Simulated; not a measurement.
# LaP: the structure under pressure

The task, for LaP: follow the structure under pressure.

Method: DFT r2SCAN, scalar-relativistic, plane waves, PAW.

## (1) Starting point

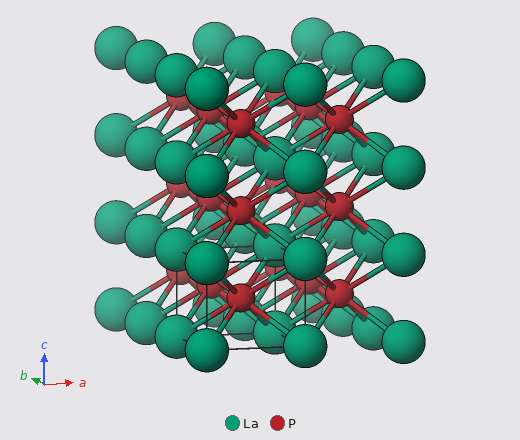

The starting structure, seen slightly off an axis (lanthanum teal, phosphorus red). 2×3×3 cells are drawn. Atoms on the faces are drawn again on the opposite ones.

Coordinates:

```cif
data_structure
_symmetry_space_group_name_H-M 'P4/mmm'
_symmetry_Int_Tables_number 123
_cell_length_a 3.5266
_cell_length_b 3.5266
_cell_length_c 3.0152
_cell_angle_alpha 90.000
_cell_angle_beta 90.000
_cell_angle_gamma 90.000
_cell_volume 37.50
loop_
_atom_site_label
_atom_site_type_symbol
_atom_site_symmetry_multiplicity
_atom_site_Wyckoff_symbol
_atom_site_fract_x
_atom_site_fract_y
_atom_site_fract_z
_atom_site_occupancy
La1 La 1 a 0.00000 0.00000 0.00000 1
P1 P 1 d 0.50000 0.50000 0.50000 1
```

## (2) Relaxing cell and atoms: LaP, no spin, 30 GPa

input.yaml reads:

```yaml
crystal:
  lattice:
    - [3.526590644, 0.0, 0.0]
    - [0.0, 3.526590644, 0.0]
    - [0.0, 0.0, 3.0152350006]
  atoms:
    - { symbol: La, position: [0.0, 0.0, 0.0] }
    - { symbol: P, position: [0.5, 0.5, 0.5] }
scf:
  occupations: { method: gaussian, width: 0.05 }
output:
  forces: true
  stress: true
  eigenvalues: true
  write_density: true
  write_potential: true
  elf: true
  volumetric_format: npy
kpoints:
  mp_grid: { grid: [12, 12, 14] }
hamiltonian:
  xc: r2scan
relax:
  f_tol: 0.005
  max_steps: 60
  cell: { stress_tol: 0.03, p_target: 30.0 }
```

On the command line:

```console
$ dft run input.yaml --threads 4 --pin off --max-ram 10240MiB --backend cpu --events-out ev --progress --plain --runs-dir out
```

The log of the run:

```text
Warning: RAYON_NUM_THREADS=4 ignored (pool sized by the plan → 4); use --threads N
Engine: dft, x86_64-unknown-linux-gnu
Pseudopotentials: kind: paw
Pseudopotential: La, paw, valence charge 11, recommended cutoff 500 eV (meta_gga), La.paw
Pseudopotential: P, paw, valence charge 5, recommended cutoff 500 eV (meta_gga), P.paw
Functional definition: r2SCAN
  parameter k0 = 0.174
  parameter k1 = 0.065
  parameter a1 = 4.9479
  exchange = r2scan_x(k0 = k0, k1 = k1, a1 = a1)
  correlation = r2scan_c
Crystal: 2 atoms, lattice volume = 37.500 Å³
Basis set: ecut = 500 eV, 955 PW (Γ), exchange–correlation on 108×108×96 points (64 copies of the dense FFT grid, shifted against one another)
Bands: 12, of which v1, the nominal top of the filled ones, is band 8 counted from 1 (7 counted from 0)
Symmetry: 16 space group operations
Space group: P4/mmm (ITA 123), of the structure as read, at distance tolerance 3.3e-5 Å
k-points: 224 of 2016
Non-local potential: La, projectors of the file, l = 0: 3, l = 1: 2, l = 2: 2, l = 3: 3
Non-local potential: P, projectors of the file, l = 0: 2, l = 1: 2, l = 2: 2
PAW form: soft (Blöchl's): semilocal exchange-correlation on the pseudo side does not see the compensation charge
PAW frozen core: La, regenerated for the run's functional (the file was generated under x = pbe(κ = 0.804, μ = 0.2195149727645171), c = pbe(β = 0.06672455060314922))
PAW frozen core: P, regenerated for the run's functional (the file was generated under x = pbe(κ = 0.804, μ = 0.2195149727645171), c = pbe(β = 0.06672455060314922))
PAW one-centre angular grid: La, 974 points (default); XC on 160 Gauss nodes
PAW one-centre angular grid: P, 302 points (default); XC on 160 Gauss nodes
Initial density: superposition of atomic densities (neutral atoms: chi_scale 0, normalization atom), corrected by the library's trained network
Initial wavefunctions: pseudopotential atomic-orbital guess
Functional: x = r2scan, c = r2scan; τ floored in thin density (d = 2e-4 eV/Å³)
SCF iter   1: F=—  HF=-7025.581587 eV  |F-HF|=—  |Δ(HF+E_count)|=         —  Δρ=9.92e-3  dr2=6.34e-2  dr2_τ=2.19e-2  ethr=1.77e-3  ⟨swp⟩=5.4  Hψ=15747  notcnv=0
preconditioner: auto → none  [metal: Δε(μ)=0.027 eV  Ē_g=12.357 eV  σ=0.050 eV  W_gap=0.28  n_scr=6 (ndim 8)  ℏωp=22.7 eV  f_vac=0.000  D(μ)=0.50/eV (n_scr^D=0)  sad-step TF]
SCF iter   2: F=—  HF=-7025.724884 eV  |F-HF|=—  |Δ(HF+E_count)|=   1.43e-1  Δρ=6.51e-3  dr2=2.81e-2  dr2_τ=5.08e-4  ethr=3.96e-4  ⟨swp⟩=2.9  Hψ=7570  notcnv=0  defer=8
SCF iter   3: F=—  HF=-7025.725994 eV  |F-HF|=—  |Δ(HF+E_count)|=   1.11e-3  Δρ=4.03e-3  dr2=1.32e-2  dr2_τ=3.35e-4  ethr=1.76e-4  ⟨swp⟩=3.8  Hψ=5995  notcnv=0  defer=8
SCF iter   4: F=—  HF=-7025.722998 eV  |F-HF|=—  |Δ(HF+E_count)|=   3.00e-3  Δρ=7.80e-4  dr2=3.06e-4  dr2_τ=6.97e-6  ethr=8.23e-5  ⟨swp⟩=2.1  Hψ=4461  notcnv=0  defer=8
SCF iter   5: F=—  HF=-7025.723012 eV  |F-HF|=—  |Δ(HF+E_count)|=   1.35e-5  Δρ=2.42e-4  dr2=3.95e-5  dr2_τ=4.05e-7  ethr=1.91e-6  ⟨swp⟩=2.1  Hψ=3861  notcnv=0  defer=8
SCF iter   6: F=—  HF=-7025.723008 eV  |F-HF|=—  |Δ(HF+E_count)|=   3.66e-6  Δρ=3.68e-5  dr2=5.09e-7  dr2_τ=1.70e-8  ethr=2.47e-7  ⟨swp⟩=2.1  Hψ=3674  notcnv=0  defer=8
SCF iter   7: F=-7025.723008 eV  HF=-7025.723008 eV  |F-HF|=8.41e-9  |Δ(HF+E_count)|=   2.49e-7  Δρ=5.45e-6  dr2=1.69e-8  dr2_τ=6.74e-10  ethr=6.25e-10  ⟨swp⟩=10.9  Hψ=22470  notcnv=0
SCF 1 converged in 7 iterations: F = -7025.723008 eV  dr2 = 1.69e-8
  Residual-converged pass: ⟨swp⟩=1.0  Hψ=3586  notcnv=0  max |occ|·‖R‖ = 7.0e-9 eV (tolerance 1.0e-8 eV)  dr2=1.69e-8  dr2_τ=6.74e-10  dr2_onsite=2.20e-9  max |Δocc| = 3.7e-10
relax step   1: F+E_penalty+E_count = -7025.72300824 eV  Δ(F+E_penalty+E_count) = +0.000e0 eV  max|allowed force component| = 0.000e0 eV/Å  Δτ_max = 0.0000 Å  P = +29.903 GPa  Ω = 37.500 Å³  (7 SCF iters, dr2 threshold 1.00e-7 eV, accepted)
Crystal: 2 atoms, lattice volume = 37.368 Å³
Basis set: ecut = 500 eV, 939 PW (Γ), exchange–correlation on 108×108×96 points (64 copies of the dense FFT grid, shifted against one another)
Initial density: handed on by an earlier stage of this run
Initial wavefunctions: those handed on with the density
iter 1 solved again at ethr=9.69e-5 eV; its pass at ethr=3.10e-3 eV (dr2=1.55e-2 eV) is discarded
SCF iter   1: F=—  HF=-7025.700546 eV  |F-HF|=—  |Δ(HF+E_count)|=         —  Δρ=4.69e-3  dr2=1.56e-2  dr2_τ=1.27e-3  ethr=9.69e-5  ⟨swp⟩=1.0  Hψ=26768  notcnv=0
preconditioner: auto → none  [metal: Δε(μ)=0.006 eV  Ē_g=12.235 eV  σ=0.050 eV  W_gap=0.06  n_scr=6 (ndim 8)  ℏωp=22.7 eV  f_vac=0.000  D(μ)=0.61/eV (n_scr^D=0)]
SCF iter   2: F=—  HF=-7025.699691 eV  |F-HF|=—  |Δ(HF+E_count)|=   8.55e-4  Δρ=2.05e-3  dr2=2.96e-3  dr2_τ=2.09e-4  ethr=9.69e-5  ⟨swp⟩=3.4  Hψ=5428  notcnv=0
SCF iter   3: F=—  HF=-7025.699045 eV  |F-HF|=—  |Δ(HF+E_count)|=   6.46e-4  Δρ=7.91e-4  dr2=1.98e-4  dr2_τ=1.24e-5  ethr=1.85e-5  ⟨swp⟩=2.3  Hψ=4608  notcnv=0
SCF iter   4: F=—  HF=-7025.699092 eV  |F-HF|=—  |Δ(HF+E_count)|=   4.73e-5  Δρ=3.46e-4  dr2=2.88e-5  dr2_τ=5.30e-7  ethr=1.24e-6  ⟨swp⟩=2.4  Hψ=3959  notcnv=0
SCF iter   5: F=-7025.699111 eV  HF=-7025.699111 eV  |F-HF|=1.98e-7  |Δ(HF+E_count)|=   1.91e-5  Δρ=2.73e-5  dr2=1.49e-7  dr2_τ=7.89e-9  ethr=1.25e-9  ⟨swp⟩=9.9  Hψ=23242  notcnv=0
SCF 2 converged in 5 iterations: F = -7025.699111 eV  dr2 = 1.49e-7
relax step   2: F+E_penalty+E_count = -7025.69911116 eV  Δ(F+E_penalty+E_count) = +2.390e-2 eV  max|allowed force component| = 8.382e-31 eV/Å  Δτ_max = 0.0000 Å  P = +31.027 GPa  Ω = 37.368 Å³  energy of the carried Pulay correction = +4.360e-5 eV  (5 SCF iters, dr2 threshold 2.00e-7 eV, accepted)
Crystal: 2 atoms, lattice volume = 37.579 Å³
Basis set: ecut = 500 eV, 947 PW (Γ), exchange–correlation on 108×108×96 points (64 copies of the dense FFT grid, shifted against one another)
iter 1 solved again at ethr=9.99e-6 eV; its pass at ethr=3.10e-3 eV (dr2=1.60e-3 eV) is discarded
SCF iter   1: F=—  HF=-7025.739614 eV  |F-HF|=—  |Δ(HF+E_count)|=         —  Δρ=1.44e-3  dr2=1.50e-3  dr2_τ=1.97e-4  ethr=9.99e-6  ⟨swp⟩=2.5  Hψ=25681  notcnv=0
preconditioner: auto → none  [metal: Δε(μ)=0.051 eV  Ē_g=12.190 eV  σ=0.050 eV  W_gap=0.43  n_scr=6 (ndim 8)  ℏωp=22.7 eV  f_vac=0.000  D(μ)=0.52/eV (n_scr^D=0)]
SCF iter   2: F=—  HF=-7025.740035 eV  |F-HF|=—  |Δ(HF+E_count)|=   4.21e-4  Δρ=6.05e-4  dr2=2.46e-4  dr2_τ=1.76e-5  ethr=9.36e-6  ⟨swp⟩=2.0  Hψ=5005  notcnv=0
SCF iter   3: F=—  HF=-7025.739982 eV  |F-HF|=—  |Δ(HF+E_count)|=   5.28e-5  Δρ=2.63e-4  dr2=2.36e-5  dr2_τ=1.44e-6  ethr=1.54e-6  ⟨swp⟩=2.2  Hψ=4376  notcnv=0
SCF iter   4: F=—  HF=-7025.739987 eV  |F-HF|=—  |Δ(HF+E_count)|=   4.28e-6  Δρ=1.06e-4  dr2=2.61e-6  dr2_τ=5.77e-8  ethr=1.47e-7  ⟨swp⟩=2.3  Hψ=4106  notcnv=0
SCF iter   5: F=-7025.739989 eV  HF=-7025.739989 eV  |F-HF|=6.86e-8  |Δ(HF+E_count)|=   1.91e-6  Δρ=1.72e-5  dr2=6.15e-8  dr2_τ=1.93e-9  ethr=1.25e-9  ⟨swp⟩=7.7  Hψ=18685  notcnv=0
SCF 3 converged in 5 iterations: F = -7025.739989 eV  dr2 = 6.15e-8
relax step   3: F+E_penalty+E_count = -7025.73998870 eV  Δ(F+E_penalty+E_count) = -4.088e-2 eV  max|allowed force component| = 1.578e-30 eV/Å  Δτ_max = 0.0000 Å  P = +29.817 GPa  Ω = 37.579 Å³  energy of the carried Pulay correction = -1.985e-5 eV  (5 SCF iters, dr2 threshold 2.00e-7 eV, accepted)
Crystal: 2 atoms, lattice volume = 37.539 Å³
iter 1 solved again at ethr=1.41e-6 eV; its pass at ethr=3.10e-3 eV (dr2=2.26e-4 eV) is discarded
SCF iter   1: F=—  HF=-7025.732701 eV  |F-HF|=—  |Δ(HF+E_count)|=         —  Δρ=5.51e-4  dr2=2.15e-4  dr2_τ=1.76e-5  ethr=1.41e-6  ⟨swp⟩=2.4  Hψ=25029  notcnv=0
preconditioner: auto → none  [metal: Δε(μ)=0.018 eV  Ē_g=12.199 eV  σ=0.050 eV  W_gap=0.20  n_scr=6 (ndim 8)  ℏωp=22.7 eV  f_vac=0.000  D(μ)=0.52/eV (n_scr^D=0)]
SCF iter   2: F=—  HF=-7025.732691 eV  |F-HF|=—  |Δ(HF+E_count)|=   1.02e-5  Δρ=2.58e-4  dr2=4.81e-5  dr2_τ=3.25e-6  ethr=1.34e-6  ⟨swp⟩=2.2  Hψ=3805  notcnv=0
SCF iter   3: F=—  HF=-7025.732681 eV  |F-HF|=—  |Δ(HF+E_count)|=   1.01e-5  Δρ=9.72e-5  dr2=2.78e-6  dr2_τ=1.40e-7  ethr=3.01e-7  ⟨swp⟩=2.1  Hψ=3654  notcnv=0
SCF iter   4: F=—  HF=-7025.732682 eV  |F-HF|=—  |Δ(HF+E_count)|=   7.59e-7  Δρ=4.13e-5  dr2=4.08e-7  dr2_τ=7.43e-9  ethr=1.74e-8  ⟨swp⟩=2.3  Hψ=4303  notcnv=0
SCF iter   5: F=-7025.732682 eV  HF=-7025.732682 eV  |F-HF|=1.84e-9  |Δ(HF+E_count)|=   2.52e-7  Δρ=2.75e-6  dr2=1.69e-9  dr2_τ=1.05e-10  ethr=1.25e-9  ⟨swp⟩=9.2  Hψ=20322  notcnv=0
SCF 4 converged in 5 iterations: F = -7025.732682 eV  dr2 = 1.69e-9
relax step   4: F+E_penalty+E_count = -7025.73268223 eV  Δ(F+E_penalty+E_count) = +7.306e-3 eV  max|allowed force component| = 1.972e-30 eV/Å  Δτ_max = 0.0000 Å  P = +29.959 GPa  Ω = 37.539 Å³  energy of the carried Pulay correction = -8.732e-6 eV  (5 SCF iters, dr2 threshold 2.00e-7 eV, accepted)
Crystal: 2 atoms, lattice volume = 37.530 Å³
iter 1 solved again at ethr=2.83e-8 eV; its pass at ethr=3.10e-3 eV (dr2=4.53e-6 eV) is discarded
SCF iter   1: F=—  HF=-7025.730986 eV  |F-HF|=—  |Δ(HF+E_count)|=         —  Δρ=7.81e-5  dr2=4.30e-6  dr2_τ=4.62e-7  ethr=2.83e-8  ⟨swp⟩=2.3  Hψ=24703  notcnv=0
preconditioner: auto → none  [metal: Δε(μ)=0.012 eV  Ē_g=12.201 eV  σ=0.050 eV  W_gap=0.14  n_scr=6 (ndim 8)  ℏωp=22.7 eV  f_vac=0.000  D(μ)=0.53/eV (n_scr^D=0)]
SCF iter   2: F=—  HF=-7025.730987 eV  |F-HF|=—  |Δ(HF+E_count)|=   2.95e-7  Δρ=3.76e-5  dr2=1.04e-6  dr2_τ=6.96e-8  ethr=2.69e-8  ⟨swp⟩=2.2  Hψ=3820  notcnv=0
SCF iter   3: F=—  HF=-7025.730986 eV  |F-HF|=—  |Δ(HF+E_count)|=   2.40e-7  Δρ=1.35e-5  dr2=5.08e-8  dr2_τ=2.52e-9  ethr=6.51e-9  ⟨swp⟩=2.1  Hψ=3646  notcnv=0
SCF iter   4: F=-7025.730986 eV  HF=-7025.730986 eV  |F-HF|=3.74e-9  |Δ(HF+E_count)|=   1.63e-8  Δρ=5.79e-6  dr2=7.96e-9  dr2_τ=1.70e-10  ethr=6.08e-11  ⟨swp⟩=7.9  Hψ=16290  notcnv=0
SCF 5 converged in 4 iterations: F = -7025.730986 eV  dr2 = 7.96e-9
relax step   5: F+E_penalty+E_count = -7025.73098638 eV  Δ(F+E_penalty+E_count) = +1.696e-3 eV  max|allowed force component| = 1.233e-32 eV/Å  Δτ_max = 0.0000 Å  P = +29.997 GPa  Ω = 37.530 Å³  energy of the carried Pulay correction = -6.134e-6 eV  (4 SCF iters, dr2 threshold 9.73e-9 eV, accepted)
Initial wavefunctions: pseudopotential atomic-orbital guess (no wavefunctions were taken with the density)
iter 1 solved again at ethr=2.18e-8 eV; its pass at ethr=3.10e-3 eV (dr2=3.49e-6 eV) is discarded
SCF iter   1: F=—  HF=-7025.730995 eV  |F-HF|=—  |Δ(HF+E_count)|=         —  Δρ=1.62e-5  dr2=1.69e-8  dr2_τ=3.48e-8  ethr=2.18e-8  ⟨swp⟩=3.4  Hψ=23791  notcnv=0
preconditioner: auto → none  [metal: Δε(μ)=0.011 eV  Ē_g=12.202 eV  σ=0.050 eV  W_gap=0.13  n_scr=6 (ndim 8)  ℏωp=22.7 eV  f_vac=0.000  D(μ)=0.53/eV (n_scr^D=0)]
SCF iter   2: F=—  HF=-7025.730994 eV  |F-HF|=—  |Δ(HF+E_count)|=   7.22e-7  Δρ=8.24e-6  dr2=4.07e-9  dr2_τ=3.94e-9  ethr=1.06e-10  ⟨swp⟩=2.0  Hψ=4488  notcnv=0
SCF iter   3: F=—  HF=-7025.730994 eV  |F-HF|=—  |Δ(HF+E_count)|=   2.33e-8  Δρ=1.88e-6  dr2=2.44e-9  dr2_τ=1.03e-10  ethr=2.55e-11  ⟨swp⟩=2.0  Hψ=4491  notcnv=0
SCF iter   4: F=—  HF=-7025.730994 eV  |F-HF|=—  |Δ(HF+E_count)|=  2.04e-10  Δρ=4.56e-7  dr2=4.84e-11  dr2_τ=3.24e-12  ethr=1.53e-11  ⟨swp⟩=2.1  Hψ=3705  notcnv=0
SCF iter   5: F=-7025.730994 eV  HF=-7025.730994 eV  |F-HF|=4.55e-12  |Δ(HF+E_count)|=  7.28e-11  Δρ=1.83e-7  dr2=5.52e-12  dr2_τ=7.27e-13  ethr=1.00e-12  ⟨swp⟩=6.6  Hψ=13601  notcnv=0
SCF 6 converged in 5 iterations: F = -7025.730994 eV  dr2 = 5.52e-12
relax step   6: F+E_penalty+E_count = -7025.73099439 eV  Δ(F+E_penalty+E_count) = -8.006e-6 eV  max|allowed force component| = 1.972e-31 eV/Å  Δτ_max = 0.0000 Å  P = +29.996 GPa  Ω = 37.530 Å³  stress off target by 4.20e-3 GPa  SCF on the basis re-selected at this cell (its energy is not comparable with the rows above)  (5 SCF iters)
basis re-selected at this cell: Δ(F+E_penalty+E_count) = -8.006e-6 eV, ΔP = -0.000 GPa vs the last step (what re-selecting the basis moved, of the pressure what is left beyond the Pulay correction that the steps carried, after the strain that the cell walked since its last selection, with what the two solves' SCF thresholds leave and, on support functions, any second-order correction that the steps lacked; it is no measure of the basis error at this ecutwfc). This SCF's stress stands 4.20e-3 GPa from its target on what of the cell is left free (relax.cell.stress_tol is 3.00e-2 GPa) and its largest allowed force component is 1.97e-31 eV/Å (relax.f_tol is 5.00e-3 eV/Å): within both
SCF converged after 5 iterations
Free energy (F): -7025.730994 eV
Harris-Foulkes:  -7025.730994 eV  (|F-HF|=4.55e-12)
Internal energy: -7025.730334 eV  (E = F + TS)
E sigma→0 (E₀):  -7025.730664 eV
Entropy (-TS):   -0.000660 eV (-0.330 meV/atom)
Fermi energy:    15.696458 eV
--- Per-component energies (eV) ---
  E_band       = 44.824406
  E_kinetic    = 275.586593
  E_local      = -216.475447  (includes V_loc(G=0)·N_el)
  E_nonlocal   = 129.781623
  E_hartree    = 74.999312
  E_xc         = -196.277249
  E_vxc        = -233.376374  (∫ρ·V_xc dr)
  E_paw        = -6014.887115  (= ΣΔE_a)
  E_vpaw       = -71.886799  (= ΣTr[D̂ρ^β])
  E_aug_tail   = 0.000001  (compensation charges beyond the density's cutoff)
  E_vtau       = 11.196200  (kinetic-family band-sum trace: ∫τ·v_τ [+ j·A + Jᵃ·Aᵃ] dr)
  E_ewald      = -1078.435721
  E_core_change = -0.022330  (= ΣΔE_core)
  E_smearing   = -0.000660  (= −TS)
  E_closure    = 0.000000  (closes the sum)
  Σ components = -7025.730994   (vs F -7025.730994, Δ=0.00e0)
--- Forces (eV/Å), atoms counted from 1 ---
  atom   1  La    -0.00000000     0.00000000     0.00000000
  atom   2  P     -0.00000000     0.00000000     0.00000000
  max |Σ_I F_I| component: 5.92e-31 eV/Å
--- Stress (GPa, compression-positive) ---
       29.996761      -0.000000       0.000000
       -0.000000      29.996761       0.000000
        0.000000       0.000000      29.995798
  P = ⅓ Tr σ = 29.9964 GPa (299.964 kbar)
--- Band table (eV; the first three rows and the last of 224) ---
  k-point 0: bands = ["-18.0575", "-0.8880", "-0.8880", "0.3612", "3.6259", "13.6719", "14.1563", "15.1349", "15.1349", "17.0398", "18.5157", "18.5157"]
  k-point 1: bands = ["-18.0288", "-0.8605", "-0.8605", "0.0639", "3.7912", "13.7394", "14.3542", "15.0712", "15.0712", "16.7832", "18.4971", "18.4971"]
  k-point 2: bands = ["-17.9469", "-0.7822", "-0.7822", "-0.6554", "4.1839", "13.9402", "14.4300", "14.8695", "14.8695", "16.6172", "18.4562", "18.4562"]
  k-point 223: bands = ["-17.1127", "-2.8063", "-1.4008", "-1.4008", "6.5563", "9.5815", "9.8183", "9.8183", "18.6525", "18.9458", "18.9458", "19.1824"]
--- Relaxed structure (5 steps of the walk, 5 accepted, 1 SCFs on fresh bases) ---
  F+E_penalty+E_count = -7025.73099439 eV   max|allowed force component| = 1.972e-31 eV/Å   (the final SCF, on the basis selected at the relaxed cell)
  cell:  # Å, volume = 37.5301 Å³
    - [3.509882218845175, -4.058340135215614e-34, 0.0]
    - [-4.058340135215614e-34, 3.509882218845175, 0.0]
    - [0.0, 0.0, 3.0464541698785745]
  atoms:
    - { symbol: La, position: [-4.91531670239575e-34, -5.463833300715505e-35, 0.0] }
    - { symbol: P, position: [0.5, 0.5, 0.5] }
```

Run time: 12 s. Hardware: 4 threads of Intel Xeon 6975P-C (Granite Rapids), shared host; peak memory 0.61 GiB.

Relaxation path:

| step | E - E(step 1) (eV/cell) | largest force component (eV/Å) | pressure (GPa) | volume (Å³) |
| --- | --- | --- | --- | --- |
| 1 | 0.0000 | 0.0000 | 29.90 | 37.50 |
| 2 | 0.0239 | 0.0000 | 31.03 | 37.37 |
| 3 | -0.0170 | 0.0000 | 29.82 | 37.58 |
| 4 | -0.0097 | 0.0000 | 29.96 | 37.54 |
| 5 | -0.0080 | 0.0000 | 30.00 | 37.53 |
| 6 | -0.0080 | 0.0000 | 30.00 | 37.53 |

Step 1 is the start. Step 6 repeats the geometry before it on a plane-wave basis chosen anew for that cell, so its energy need not be comparable with the rows above.

«Before» is this run's own start.

|  | before | after | change |
| --- | --- | --- | --- |
| a (Å) | 3.527 | 3.510 | -0.5 % |
| b (Å) | 3.527 | 3.510 | -0.5 % |
| c (Å) | 3.015 | 3.046 | +1.0 % |
| volume (Å³/atom) | 18.75 | 18.77 | +0.1 % |
| shortest distance (Å) | 2.914 | 2.912 | -0.1 % |
| space group (0.01 Å) | P4/mmm | P4/mmm | same |

Forces and stress were held to the start's 16 operations: a distortion of lower symmetry was not tested.

(Part 1 of 4 ends here.)
